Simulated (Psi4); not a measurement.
**HF/CBS (density fitting, extrapolation scf/cc-pv[dtq]z) run of MgHSCl (SMILES [SH][Mg][Cl])**

What is the energy change on altering one bond length of MgHSCl at HF/CBS (density fitting, extrapolation scf/cc-pv[dtq]z)? 

The calculation is run with Psi4 1.11.

2 further runs of the same task are left out: 1 that didn't finish, 1 set aside as unsound or not needed.

### 1 Starting point

MgHSCl: 4 atoms, total charge 0, spin state singlet. SMILES: `[SH][Mg][Cl]`. Geometry: relaxed at PBE0-D4/def2-TZVP.

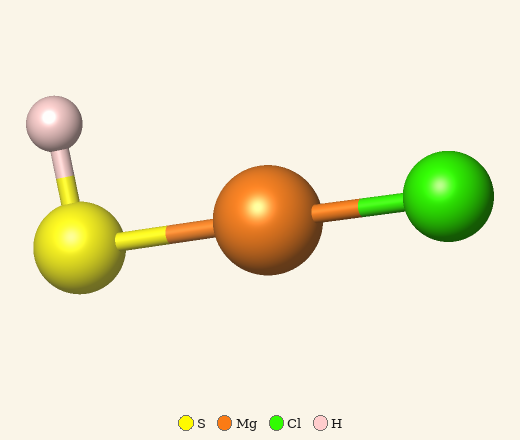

The structure, seen from a chosen angle (sulfur yellow, magnesium orange, chlorine green, hydrogen pink).

### 2 The energy at HF/CBS (density fitting, extrapolation scf/cc-pv[dtq]z)

clhmgs.xyz

```xyz
4
ClHMgS
S     -0.319800     1.572300    -0.514300
Mg    -0.241400    -0.656200    -0.055400
Cl    -0.189400    -2.791200     0.368500
H      0.806300     1.814800     0.180700
```

calc.py

```python
import psi4

psi4.set_memory('1600 MB')
psi4.set_num_threads(1)
psi4.core.set_output_file('psi4.out', False)

with open('clhmgs.xyz') as f:
    atoms = ''.join(f.readlines()[2:])
m = psi4.geometry('0 1\n' + atoms + 'symmetry c1')

psi4.set_options({
    'freeze_core': True,
})

energy_value = psi4.energy("scf/cc-pv[dtq]z")
print(f'scf/cc-pv[dtq]z energy: {energy_value:.10f} Eh')
```

Run with:

```bash
python calc.py
```

psi4.out:

```text
[...]
  Running in c1 symmetry.
[...]
  Nuclear repulsion =  137.084831854786188
[...]
  Multiplicity = 1
[...]
  Nalpha       = 23
  Nbeta        = 23
[...]
    Number of basis functions: 207
[...]
   @DF-RHF iter   1: -1057.33718924425307   -7.39283e-01   1.74938e-03 ADIIS/DIIS
[...]
   @DF-RHF iter   7: -1057.36172504356978   -1.01113e-07   7.77437e-07 DIIS
[...]
    Orbital Energies [Eh]
    ---------------------
    Doubly Occupied:
       1A   -104.792766     2A    -91.933017     3A    -49.090398
       4A    -10.519982     5A     -8.936739     6A     -7.986617
       7A     -7.985066     8A     -7.985046     9A     -6.618692
      10A     -6.617118    11A     -6.615595    12A     -3.830528
      13A     -2.350676    14A     -2.350167    15A     -2.349804
      16A     -1.043520    17A     -0.932851    18A     -0.528777
      19A     -0.488440    20A     -0.444172    21A     -0.444120
      22A     -0.410364    23A     -0.370107
[...]
  @DF-RHF Final Energy: -1057.36172504356978
   => Energetics <=
    Nuclear Repulsion Energy =            137.0848318547861879
    One-Electron Energy =               -1739.6439258318810062
    Two-Electron Energy =                 545.1973689335250128
    Total Energy =                      -1057.3617250435697770
[...]
 Multipole Moments:
 ------------------------------------------------------------------------------------
     Multipole            Electronic (a.u.)      Nuclear  (a.u.)        Total (a.u.)
 ------------------------------------------------------------------------------------
 L = 1.  Multiply by 2.5417464519 to convert [e a0] to [Debye]
 Dipole X            :         -0.6586666            0.9322652            0.2735985
 Dipole Y            :         -4.0409358            4.3303694            0.2894336
 Dipole Z            :          0.3064075           -0.1790903            0.1273172
 Magnitude           :                                                    0.4181359
[...]
```

The script printed:

```text
scf/cc-pv[dtq]z energy: -1057.4132871202 Eh
```

Wall time 7.2 s (1 thread of AMD EPYC 9R45 (Zen 5), shared host); peak memory 0.59 GiB.

### 3 The distorted shape

clhmgs.inp

```
memory 1.6 GB

molecule system {
  0 1
  S     -0.327641     1.795180    -0.560196
  Mg    -0.241400    -0.656200    -0.055400
  Cl    -0.189400    -2.791200     0.368500
  H      0.798459     2.037680     0.134804
  symmetry c1
}

set reference rhf
set freeze_core true

e, wfn = energy('scf/cc-pv[dtq]z', return_wfn=True)
```

Run with:

```bash
psi4 clhmgs.inp clhmgs.out -n 1
```

clhmgs.out:

```text
[...]
  Running in c1 symmetry.
[...]
  Nuclear repulsion =  131.208486029861064
[...]
  Multiplicity = 1
[...]
  Nalpha       = 23
  Nbeta        = 23
[...]
    Number of basis functions: 207
[...]
   @DF-RHF iter   1: -1057.32536875597475   -7.99168e-01   1.75556e-03 DIIS/ADIIS
[...]
   @DF-RHF iter   8: -1057.35494899977766   -1.82417e-08   4.00240e-07 DIIS
[...]
    Orbital Energies [Eh]
    ---------------------
    Doubly Occupied:
       1A   -104.799201     2A    -91.931248     3A    -49.111525
       4A    -10.526376     5A     -8.931872     6A     -7.993016
       7A     -7.991425     8A     -7.991409     9A     -6.613926
      10A     -6.612148    11A     -6.610760    12A     -3.846688
      13A     -2.367468    14A     -2.367106    15A     -2.365230
      16A     -1.049491    17A     -0.915918    18A     -0.514473
      19A     -0.493306    20A     -0.449866    21A     -0.449850
      22A     -0.391825    23A     -0.356392
[...]
  @DF-RHF Final Energy: -1057.35494899977766
   => Energetics <=
    Nuclear Repulsion Energy =            131.2084860298610636
    One-Electron Energy =               -1727.7657535033288241
    Two-Electron Energy =                 539.2023184736901840
    Total Energy =                      -1057.3549489997776618
[...]
 Multipole Moments:
 ------------------------------------------------------------------------------------
     Multipole            Electronic (a.u.)      Nuclear  (a.u.)        Total (a.u.)
 ------------------------------------------------------------------------------------
 L = 1.  Multiply by 2.5417464519 to convert [e a0] to [Debye]
 Dipole X            :         -0.6468124            0.9248835            0.2780711
 Dipole Y            :         -4.5486052            4.5401923           -0.0084129
 Dipole Z            :          0.4069995           -0.2222976            0.1847019
 Magnitude           :                                                    0.3339298
[...]
```

Wall time 7.2 s (1 thread of AMD EPYC 9R45 (Zen 5), shared host); peak memory 0.59 GiB.

### 4 Results

At HF/CBS (density fitting, extrapolation scf/cc-pv[dtq]z):

```
                                                          quantity           value
                                         first shape: total energy  -1057.41329 Eh
                                     distorted shape: total energy  -1057.40624 Eh
energy change with the S1–Mg2 bond stretched from 2.277 to 2.504 Å        0.192 eV
```

In words: With the S1–Mg2 bond stretched from 2.277 to 2.504 Å the energy rises by 0.19 eV (4.4 kcal/mol). The first shape isn't relaxed at this level, so the change isn't measured from a minimum.
